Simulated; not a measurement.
A series of calculations on Ge63As

Part 1: Relaxation

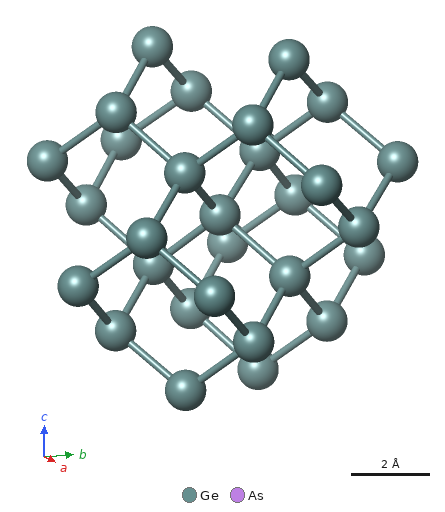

Starting structure of a defect cell of composition Ge63As (cell charge +1). Style: ball-and-stick. Shown: the atoms within 5.0 Å of the atom that moves most (axes of the cell of the calculation), slightly off an axis.

Level of theory: DFT, PBEsol, PAW, plane waves.

Settings: plane-wave cutoff 420 eV; k-point mesh 1 × 1 × 1; mesh shifted by (0.25, 0.25, 0.25); no spin polarisation; atoms relaxed in a fixed cell; force threshold 0.03 eV/Å; at most 80 steps.

```
CELL_PARAMETERS angstrom
11.35118 0.00000 0.00000
0.00000 11.35118 0.00000
0.00000 0.00000 11.35118
ATOMIC_POSITIONS crystal
Ge 0.00045 0.00412 0.00180
Ge 0.99914 0.99878 0.49913
Ge 0.00172 0.50059 0.99925
Ge 0.00297 0.50225 0.49988
Ge 0.50142 0.99852 0.00153
Ge 0.50046 0.00171 0.49961
Ge 0.49846 0.49857 0.99849
Ge 0.12523 0.12254 0.12547
Ge 0.12389 0.12300 0.62777
Ge 0.12500 0.62527 0.12253
Ge 0.12470 0.62729 0.62395
Ge 0.62490 0.12399 0.12229
Ge 0.62248 0.12371 0.62517
Ge 0.62679 0.62626 0.12379
Ge 0.62661 0.62508 0.62468
Ge 0.24883 0.25267 0.00005
Ge 0.25008 0.25092 0.49950
Ge 0.25073 0.75097 0.99755
Ge 0.24643 0.74948 0.49951
Ge 0.74876 0.25035 0.99927
Ge 0.74734 0.25079 0.49722
Ge 0.75018 0.75221 0.00101
Ge 0.75024 0.74784 0.49837
Ge 0.37290 0.37578 0.12411
Ge 0.37543 0.37495 0.62642
Ge 0.37549 0.87472 0.12659
Ge 0.37396 0.87574 0.62770
Ge 0.87760 0.37481 0.12479
Ge 0.87489 0.37443 0.62301
Ge 0.87537 0.87496 0.12535
Ge 0.87241 0.87465 0.62217
Ge 0.24934 0.99931 0.25000
Ge 0.24962 0.99801 0.75122
Ge 0.25077 0.50089 0.25235
Ge 0.24889 0.49818 0.75375
Ge 0.75034 0.00296 0.25007
Ge 0.75070 0.99881 0.75009
Ge 0.74991 0.49800 0.25035
Ge 0.74957 0.50066 0.75055
Ge 0.37305 0.12438 0.37125
Ge 0.37723 0.12654 0.87715
Ge 0.37563 0.62709 0.37494
Ge 0.37290 0.62561 0.87174
Ge 0.87211 0.12416 0.37593
Ge 0.87517 0.12521 0.87560
Ge 0.87715 0.62396 0.37333
Ge 0.87165 0.62209 0.87736
Ge 0.00004 0.25059 0.25009
Ge 0.00074 0.24894 0.75019
Ge 0.00021 0.74753 0.24790
Ge 0.99816 0.74984 0.75018
Ge 0.50033 0.24605 0.25163
Ge 0.49990 0.24875 0.75227
Ge 0.50265 0.75229 0.25131
Ge 0.49936 0.74967 0.75133
Ge 0.12352 0.37475 0.37397
Ge 0.12607 0.37419 0.87404
Ge 0.12700 0.87742 0.37509
Ge 0.12306 0.87631 0.87650
Ge 0.62487 0.37687 0.37479
Ge 0.63009 0.37703 0.87426
Ge 0.62790 0.87527 0.37067
Ge 0.62286 0.87265 0.87377
As 0.49999 0.49799 0.50170
```

Q: Predict the outcome.

A: Over 3 geometry steps the energy falls by 0.449 eV per cell of the calculation. Largest force component: 0.76 eV/Å at the start, 0.0071 eV/Å at the end. The largest moves, 0.063 Å, are those of Ge47 and Ge61. Ge47 goes along [2 2 −1]. By element the largest moves are Ge 0.063 Å, As 0.033 Å. The lattice vectors keep their values. Among the contacts that change: Ge11–Ge35 2.511 → 2.451 Å, Ge35–Ge57 2.406 → 2.462 Å, Ge55–Ge63 2.418 → 2.469 Å, Ge47–Ge51 2.500 → 2.453 Å. Among the angles between lasting bonds that change: Ge15–Ge39–Ge47 110.1° → 107.5°, Ge3–Ge47–Ge39 111.1° → 108.5°, Ge14–Ge22–Ge47 107.2° → 109.5°. Cost: 4.2 s on 1 × NVIDIA GB200 with 8 threads of Arm Neoverse-V2, peak memory 2 GiB.

After the run, drawn alike:

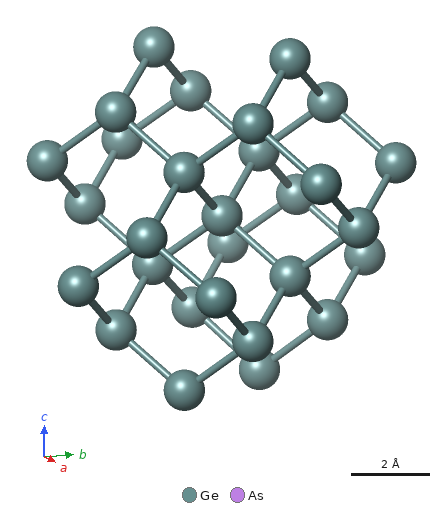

Limits of the set-up: the cell is charged, on a uniform background, and energies carry no finite-size correction.

Part 2: Relaxation

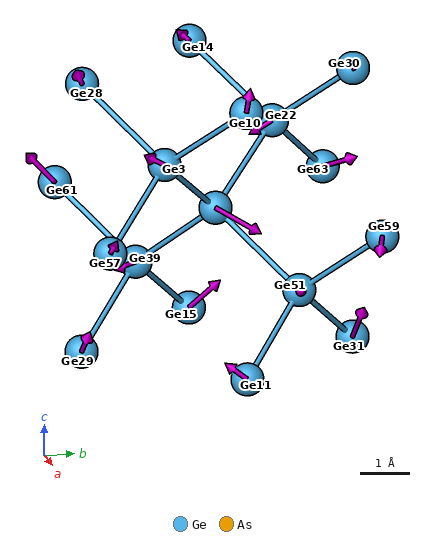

This is a relaxation of a defect cell of composition Ge₆₃As. The starting structure is drawn; purple arrows show the displacements, 20 times their true length.

The picture is a ball-and-stick view of the atoms within 4.2 Å of the atom that moves most (axes of the cell of the calculation), seen slightly off an axis.

Level of theory: DFT, PBEsol, PAW, plane waves. (plane-wave cutoff 420 eV; k-point mesh 1 × 1 × 1; mesh shifted by (0.25, 0.25, 0.25); collinear spin; atoms relaxed in a fixed cell; force threshold 0.03 eV/Å; at most 80 steps)

> Atoms of which element are displaced furthest, and by how much?

Germanium: up to 0.061 Å, against 0.031 Å for arsenic.

> What happened in the run?

The largest moves, 0.061 Å, are those of Ge atoms. By element the largest moves are Ge 0.061 Å, As 0.031 Å. The lattice vectors keep their values. Some distances before and after: Ge–Ge 2.500 → 2.450 Å, Ge–Ge 2.427 → 2.475 Å, Ge–Ge 2.404 → 2.450 Å, Ge–Ge 2.440 → 2.466 Å. Bond angles that change, for instance: Ge–Ge–Ge 110.1° → 107.5°, Ge–Ge–Ge 111.1° → 108.5°, Ge–Ge–Ge 107.2° → 109.5°. The energy falls by 0.444 eV per cell of the calculation in 3 geometry steps. The largest force component goes from 0.81 to 0.024 eV/Å.

Part 3: Defect

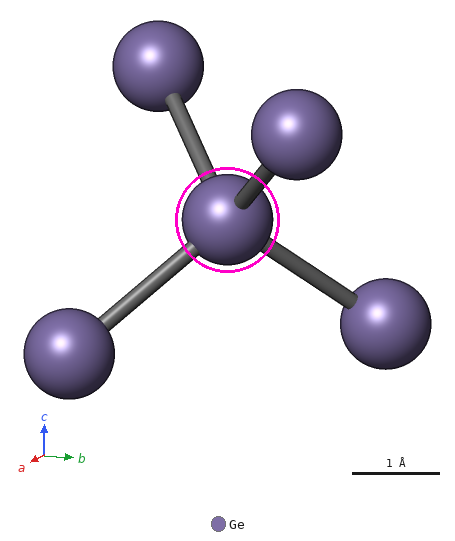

Perfect Ge. Style: ball-and-stick. Shown: the atoms within 3.3 Å of one point, slightly off an axis.

These are results of an electronic-structure code, DFT, HSE06, PAW, plane waves, not measurements. Set-up: plane-wave cutoff 420 eV; k-point mesh 1 × 1 × 1; mesh shifted by (0.25, 0.25, 0.25); no spin polarisation. Fermi-Dirac smearing of 0.01 eV. A uniform background neutralises the charged cell. The axes drawn are those of the host's conventional cell.

A germanium atom is replaced by arsenic at the ringed place, in charge state +1. The supercell has 64 sites, and the atoms are relaxed at the host's cell.

### Predict the relaxed surroundings of the defect.

In the host the Ge atom has 4 Ge at 2.46 Å; the As atom ends with 4 Ge at 2.50 Å. Of the host's atoms, a germanium atom moves furthest from its site, by 0.06 Å.

The relaxed defect, seen from the same direction:

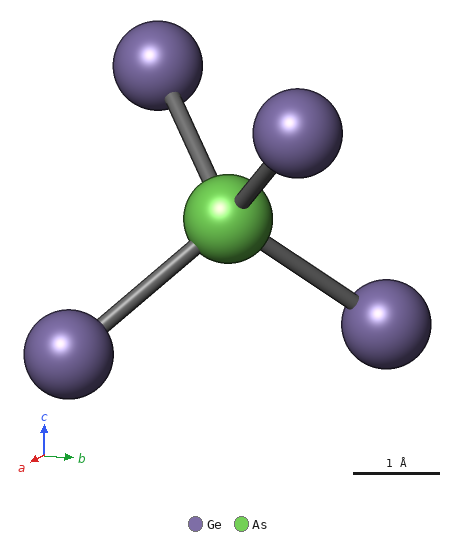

Limits of the set-up: the cell is charged, on a uniform background, and energies carry no finite-size correction.

Part 4: Defect

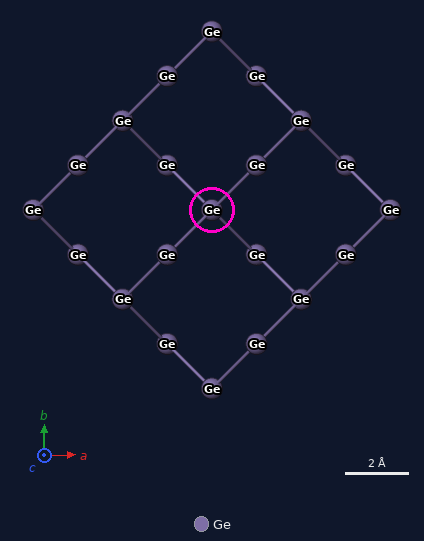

Perfect Ge. A ball-and-stick model of the atoms within 6.0 Å of one point, in a slice 4.2 Å thick across the line of sight, seen along the c axis.

These are results of DFT, HSE06, PAW, plane waves, not measurements. Set-up: plane-wave cutoff 420 eV; k-point mesh 1 × 1 × 1; mesh shifted by (0.25, 0.25, 0.25); collinear spin. Fermi-Dirac smearing of 0.01 eV. The axes drawn are those of the host's conventional cell.

A germanium atom is replaced by arsenic at the ringed place, in charge state 0. The supercell has 64 sites, and the atoms are relaxed at the host's cell.

Question: Predict the relaxed surroundings of the defect.

Answer: In the host the Ge atom has 4 Ge at 2.46 Å; the As atom ends with 4 Ge at 2.50 to 2.51 Å. Of the host's atoms, a germanium atom moves furthest from its site, by 0.04 Å.

The relaxed defect, seen from the same direction:

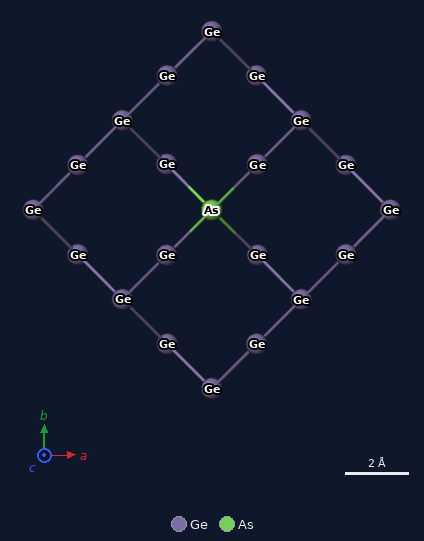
